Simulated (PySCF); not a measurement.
# C$_{6}$H$_{14}$ClFSi: what the fields show

The calculation's input:

```
{"job": {"kind": "nmr", "xc": "PBE0", "basis": "pcSseg-1"}, "charge": 0, "multiplicity": 1}
C      1.903928    -1.310374    -0.881563
C      1.414898    -0.643412     0.396875
C      0.118132     0.180734     0.276954
C     -0.163383     0.767885     1.664753
Si     0.373965     1.621314    -0.981352
C     -1.070710    -0.670677    -0.160448
C     -2.434251    -0.008016    -0.060552
F     -0.910199    -1.061098    -1.470742
Cl    -1.167875    -2.217949     0.780327
H      1.211830    -2.074582    -1.221767
H      2.028970    -0.580288    -1.678537
H      2.865737    -1.785020    -0.696961
H      2.195353     0.033197     0.754848
H      1.279427    -1.409239     1.165140
H     -0.996583     1.465646     1.653400
H     -0.382963    -0.025773     2.378564
H      0.714687     1.304654     2.016722
H     -0.581096     2.685734    -0.653172
H      0.173052     1.193300    -2.359864
H      1.730434     2.127406    -0.773267
H     -2.718853     0.134023     0.976356
H     -2.417883     0.949501    -0.576117
H     -3.171372    -0.649982    -0.539517
```

Run with:

```sh
OMP_NUM_THREADS=1 python probes_run.py task.json out
```

Geometry: GFN2-xTB.

These are results of PBE0/pcSseg-1, SCF density, gas phase, non-relativistic (PySCF 2.14.0), not measurements.

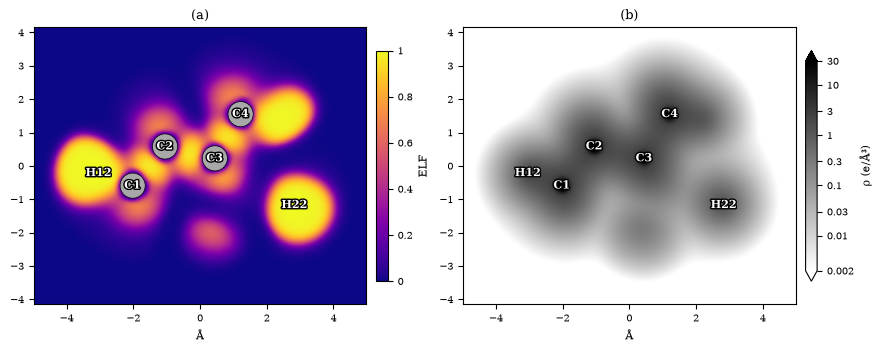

Figure 1. (a) electron localisation function; (b) total electron density on the plane of atoms C2, C1 and H12. Grey discs cover the atomic cores in the ELF map.

**Describe what can be read from this map.**

Atoms in the plane: C and H.
C–C (1.52 Å): ρ is about 1.6 e/Å³ halfway; the ELF peaks at about 0.95 between the atoms: a shared electron pair.
C–H (1.09 Å): ρ is about 2 e/Å³ halfway; the ELF climbs to about 1 towards the hydrogen, as it does in any bond to H: an ordinary covalent bond to hydrogen.

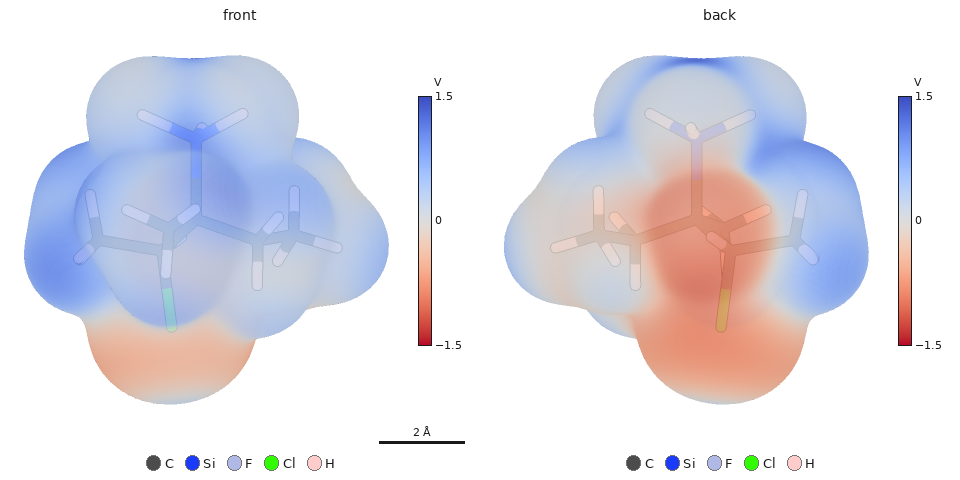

Figure 2. The molecular electrostatic potential painted on the density surface at 0.002 e/bohr³, seen from the front and from behind; the colour scale runs from red (negative) to blue (positive).

**Where is the surface potential most negative and most positive?**

The most negative region (about −1.0 V, or −23 kcal/mol for a unit charge) lies over F8, the most positive (about +1.0 V, or +23 kcal/mol for a unit charge) over Si5. Cl9 shows a σ-hole: about +0.2 V at the tip opposite its bond, against about −0.4 V, or −9 kcal/mol for a unit charge on its flanks.

**How polar is the molecule by this calculation?**

Its dipole moment is 2.04 D.

The PBE0/pcSseg-1 NMR shielding run behind this (23 atoms in its input) needed 2.1 min on one thread of Arm Neoverse N1, with a peak memory of 1.1 GiB. The host was shared with other jobs, which can slow a run.
